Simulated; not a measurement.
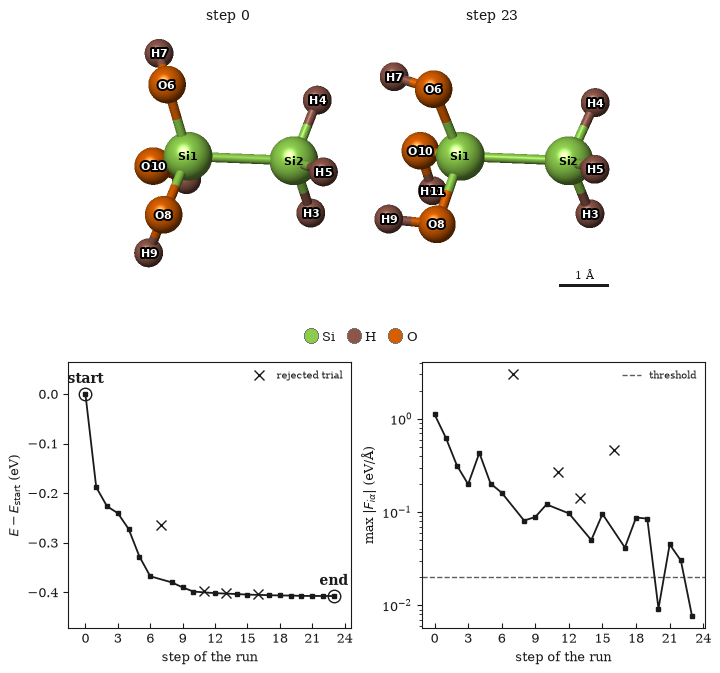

First and last geometry of a relaxation of Si2H6O3, with the history of the run. Style: ball-and-stick. Shown face on.

The run prepares the start of a later molecular dynamics calculation, from a guessed geometry.

Theory: RKS PBE0-D4/STO-3G.

Input file:
```yaml
crystal:
  periodic: [false, false, false]
  atoms:
    - { symbol: Si, position_ang: [0.0, 0.0, 0.0] }
    - { symbol: Si, position_ang: [0.0, 0.0, 2.22] }
    - { symbol: H, position_ang: [-1.3148, -0.4067, 2.7074] }
    - { symbol: H, position_ang: [1.0096, -0.9353, 2.7074] }
    - { symbol: H, position_ang: [0.3052, 1.342, 2.7074] }
    - { symbol: O, position_ang: [1.5842, 0.0, -0.5594] }
    - { symbol: H, position_ang: [1.9006, -0.9521, -0.6761] }
    - { symbol: O, position_ang: [-0.7913, 1.3709, -0.5594] }
    - { symbol: H, position_ang: [-1.7491, 1.1401, -0.7818] }
    - { symbol: O, position_ang: [-0.7913, -1.3709, -0.5594] }
    - { symbol: H, position_ang: [-1.2459, -1.8365, 0.2129] }
basis:
  gaussian: { orbitals: STO-3G }
hamiltonian:
  xc: pbe0
  dispersion: d4
relax:
  f_tol: 0.02
  max_steps: 40
```

Run as
```bash
dft run input.yaml --threads 1 --pin off --max-ram 2048MiB --backend cpu --events-out ev --progress --plain --runs-dir out
```

### Did the run converge, and what did it change?

It converged. The energy falls by 0.407 eV in 19 accepted moves (23 points after the start). Largest force component: 1.1 eV/Å at the start, 0.0077 eV/Å at the end. The line search rejected the trial steps at points 7, 11, 13, 16 of the run, counted from 0. The forces were under the threshold at step 20 (counted from 0), but the run went on from there. The atom that moves furthest after the best rigid fit is H9 (0.91 Å). By element the largest moves are H 0.91 Å, O 0.47 Å, Si 0.24 Å. Some distances before and after: Si1–Si2 2.220 → 2.259 Å, Si1–O10 1.679 → 1.712 Å, Si2–H3 1.460 → 1.444 Å, O6–H7 1.010 → 1.016 Å. Among the angles between lasting bonds that change: Si2–Si1–O10 109.5° → 118.0°, O6–Si1–O10 109.5° → 101.1°, Si1–O6–H7 109.5° → 103.0°. Among other motions, groups turn about Si1–O8 by about 90°, Si1–O10 by about 50°, Si1–O6 by about 50°.

```csv
step,"E − E(0), eV","largest force component, eV/Å",note
0,0.0000,1.1188,
1,-0.1879,0.6307,
2,-0.2264,0.3160,
3,-0.2402,0.1994,
4,-0.2722,0.4320,
5,-0.3277,0.2029,
6,-0.3675,0.1615,
7,-0.2648,3.0420,rejected
8,-0.3798,0.0812,
9,-0.3899,0.0888,
10,-0.3983,0.1210,
11,-0.3977,0.2703,rejected
12,-0.4014,0.0970,
13,-0.4014,0.1419,rejected
14,-0.4033,0.0502,
15,-0.4044,0.0955,
16,-0.4023,0.4669,rejected
17,-0.4056,0.0417,
18,-0.4061,0.0876,
19,-0.4063,0.0852,
20,-0.4070,0.0092,
21,-0.4072,0.0451,
22,-0.4072,0.0303,
23,-0.4073,0.0077,
```

Limits of the set-up: STO-3G is a minimal basis, so the numbers are rough.

Run time: the PBE0-D4/STO-3G relaxation behind this (11 atoms in its input) needed 59 s of wall time on one thread of Arm Neoverse V1, with a peak memory of 0.11 GiB. The host was shared, so the time is rough. The program was a development build.
